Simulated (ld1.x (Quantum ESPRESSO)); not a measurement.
# A TM potential for erbium, from input to tests

Aim: build the potential from the settings below, then test how well it stands in for the atom: other configurations, scattering, ghost states and the plane-wave cutoff that it needs.

Program: ld1.x (Quantum ESPRESSO) 7.5. Reference atom: PBE, scalar-relativistic, spherical and spin-unpolarised. All values are calculated.

15 further runs of the same task are left out: 9 that didn't finish, 6 set aside as unsound or not needed.

## (1) Starting point

The settings as typed:

```
element                 : erbium (Er, Z = 68)
type                    : norm-conserving Troullier–Martins (Kleinman–Bylander form)
frozen core             : [Xe]
valence charge          : 14
reference configuration : 4f11 5d1 6s2 6p0
partial waves           : 6s (bound): rc 2.75 bohr; 6p (bound, empty): rc 4.15 bohr; 5d (bound): rc 2.10 bohr; 4f (bound): rc 1.35 bohr
local potential         : all-electron potential smoothed inside 4.05 bohr (lloc = -2)
core correction         : not asked for
```

The nodes and maxima of the atom's own shells, from an earlier all-electron run, set the scale for the radii.

All-electron outer shells of the reference configuration (PBE, scalar-relativistic, ld1.x):

| shell | level (eV) | outermost node (bohr) | outermost maximum (bohr) |
| --- | --- | --- | --- |
| 5s | -56.02 | 0.60 | 1.10 |
| 5p | -29.76 | 0.65 | 1.26 |
| 4f | -9.48 | – | 0.51 |
| 6s | -4.41 | 1.49 | 3.22 |
| 5d | -2.09 | 0.73 | 1.88 |
| 6p | -1.33 | 1.81 | 4.40 |

## (2) The generation run

Er.in

```
 &input
   title='Er', zed=68., rel=1, dft='PBE', iswitch=3,
   config='[Xe] 4f11 5d1 6s2 6p0',
   nld=4, rlderiv=4.50, eminld=-3.0, emaxld=5.0, deld=0.02
 /
 &inputp
   pseudotype=2, tm=.true., lloc=-2, rcloc=4.05,
   nlcc=.false.,
   file_pseudopw='Er.UPF', file_wfcaegen='ae.wfc', file_wfcncgen='nc.wfc', file_beta='beta', file_chi='chi'
 /
4
6S  1  0   2.00   0.00  2.75  2.75  0.0
6P  2  1   0.00   0.00  4.15  4.15  0.0
5D  3  2   1.00   0.00  2.10  2.10  0.0
4F  4  3  11.00   0.00  1.35  1.35  0.0
 &test
   configts(1)='4f11 5d1 6s2 6p0'
 /
```

Started as:

```
$ ld1.x < Er.in > Er.out
```

Output in Er.out (without the banner and most projector matrices):

```text
     Program LD1 v.7.5
     --------------------------- All-electron run ----------------------------

     Er
     scalar relativistic calculation

     atomic number is 68.00
     dft =PBE   lsd =0 sic =0 latt =0  beta=0.20 tr2=1.0E-14
     Exchange-correlation= PBE
                           (   1   4   3   4   0   0   0)
     mesh =1267 r(mesh) = 100.03222 a.u. xmin = -7.00 dx = 0.01250
     1 Ry =  13.60569312 eV, c = 137.03599908

     n l     nl                  e(Ry)          e(Ha)          e(eV)
     1 0     1S 1( 2.00)     -4217.6311     -2108.8155    -57383.7939
     2 0     2S 1( 2.00)      -708.9830      -354.4915     -9646.2045
     2 1     2P 1( 6.00)      -627.0640      -313.5320     -8531.6405
     3 0     3S 1( 2.00)      -159.3190       -79.6595     -2167.6453
     3 1     3P 1( 6.00)      -134.4052       -67.2026     -1828.6764
     4 0     4S 1( 2.00)       -31.8718       -15.9359      -433.6385
     4 1     4P 1( 6.00)       -23.6704       -11.8352      -322.0528
     3 2     3D 1(10.00)      -103.2405       -51.6202     -1404.6580
     5 0     5S 1( 2.00)        -4.1173        -2.0586       -56.0186
     5 1     5P 1( 6.00)        -2.1872        -1.0936       -29.7584
     4 2     4D 1(10.00)       -12.6878        -6.3439      -172.6261
     4 3     4F 1(11.00)        -0.6969        -0.3485        -9.4823
     5 2     5D 1( 1.00)        -0.1533        -0.0766        -2.0856
     6 0     6S 1( 2.00)        -0.3244        -0.1622        -4.4132
     6 1     6P 1( 0.00)        -0.0980        -0.0490        -1.3338

     final scf error:  5.2E-15 reached in  25 iterations

     Etot =  -26172.393787 Ry,  -13086.196893 Ha, -356093.558156 eV

     Ekin =   28379.560305 Ry,   14189.780153 Ha,  386123.588478 eV
     Encl =  -64204.886978 Ry,  -32102.443489 Ha, -873551.989218 eV
     Eh   =   10207.421299 Ry,    5103.710649 Ha,  138879.041770 eV
     Exc  =    -554.488413 Ry,    -277.244206 Ha,   -7544.199187 eV

     normalization and overlap integrals

     s(1S/1S) =  1.000000  <r> =   0.0204  <r2> =    0.0006  r(max) =   0.0128
     s(2S/2S) =  1.000000  <r> =   0.0865  <r2> =    0.0088  r(max) =   0.0728
     s(2P/2P) =  1.000000  <r> =   0.0767  <r2> =    0.0072  r(max) =   0.0596
     s(3S/3S) =  1.000000  <r> =   0.2253  <r2> =    0.0580  r(max) =   0.2081
     s(3P/3P) =  1.000000  <r> =   0.2245  <r2> =    0.0584  r(max) =   0.2030
     s(4S/4S) =  1.000000  <r> =   0.5076  <r2> =    0.2909  r(max) =   0.4750
     s(4P/4P) =  1.000000  <r> =   0.5383  <r2> =    0.3297  r(max) =   0.4931
     s(3D/3D) =  1.000000  <r> =   0.2038  <r2> =    0.0487  r(max) =   0.1662
     s(5S/5S) =  1.000000  <r> =   1.2355  <r2> =    1.7187  r(max) =   1.0975
     s(5P/5P) =  1.000000  <r> =   1.4604  <r2> =    2.4290  r(max) =   1.2592
     s(4D/4D) =  1.000000  <r> =   0.5819  <r2> =    0.3930  r(max) =   0.5120
     s(4F/4F) =  1.000000  <r> =   0.7765  <r2> =    0.8000  r(max) =   0.5056
     s(5D/5D) =  1.000000  <r> =   2.8729  <r2> =   10.4569  r(max) =   1.8785
     s(6S/6S) =  1.000000  <r> =   3.7875  <r2> =   16.3532  r(max) =   3.2155
     s(6P/6P) =  1.000000  <r> =   5.4935  <r2> =   35.0406  r(max) =   4.3951

     ------------------------ End of All-electron run ------------------------

     --------------------- Generating NC pseudopotential ---------------------

      Generating local potential from pseudized AE potential:
      Matching radius rcloc =   4.0500
      Enforcing V''(0)=0 (lloc=-2)

      Local pseudo, rcloc= 4.078 Estimated cut-off energy=     1.72 Ry

      Wfc   6S  rcut= 2.733  Using Troullier-Martins method

      Wfc   6P  rcut= 4.181  Using Troullier-Martins method

      Wfc   5D  rcut= 2.076  Using Troullier-Martins method

      Wfc   4F  rcut= 1.357  Using Troullier-Martins method

     ------------------- End of pseudopotential generation -------------------

     [... the all-electron block is printed once more ...]


     Computing logarithmic derivative in   4.47838
     Computing logarithmic derivative in   4.47838
     Computing the partial wave expansion
     R is outside the sphere for l=    0 j= 0.00
     R is outside the sphere for l=    1 j= 0.00
     R is outside the sphere for l=    2 j= 0.00
     R is outside the sphere for l=    3 j= 0.00

     ---------------------- Testing the pseudopotential ----------------------

     Er
     scalar relativistic calculation

     atomic number is 68.00   valence charge is 14.00
     dft =PBE   lsd =0 sic =0 latt =0  beta=0.20 tr2=1.0E-14
     mesh =1267 r(mesh) = 100.03222 xmin = -7.00 dx = 0.01250

     n l     nl             e AE (Ry)        e PS (Ry)    De AE-PS (Ry)
     4 3     4F   1(11.00)       -0.69693       -0.69694        0.00000
     3 2     5D   1( 1.00)       -0.15329       -0.15329       -0.00000
     1 0     6S   1( 2.00)       -0.32436       -0.32436        0.00000
     2 1     6P   1( 0.00)       -0.09803       -0.09803        0.00000

     eps = 5.2E-15  iter =  9

     Etot =  -26172.393787 Ry,  -13086.196893 Ha, -356093.558156 eV
     Etotps =  -160.682413 Ry,     -80.341207 Ha,   -2186.195605 eV

     Ekin =     360.633809 Ry,     180.316905 Ha,    4906.672936 eV
     Encl =    -301.102613 Ry,    -150.551307 Ha,   -4096.709753 eV
     Ehrt =     158.938075 Ry,      79.469038 Ha,    2162.462680 eV
     Ecxc =     -22.820481 Ry,     -11.410241 Ha,    -310.488463 eV
     Epseu=    -356.331203 Ry,    -178.165602 Ha,   -4848.133005 eV

     ---------------------- End of pseudopotential test ----------------------
```

Wall time 2.5 s (1 thread of Neoverse-V1, shared host). (Generation and the later configuration tests together.)

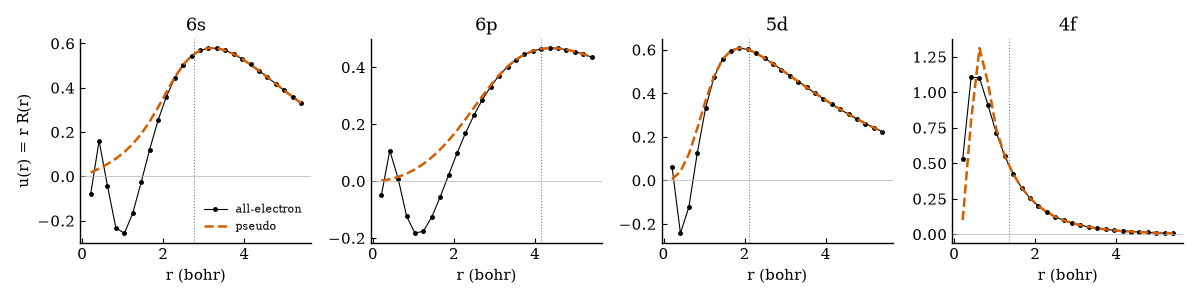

Bound waves of the atom and their pseudo partners (6s, 6p, 5d, 4f), with the matching radii dotted. The curves join 26 sampled radii, too few to resolve the innermost nodes.

[end of part 1 of 2]
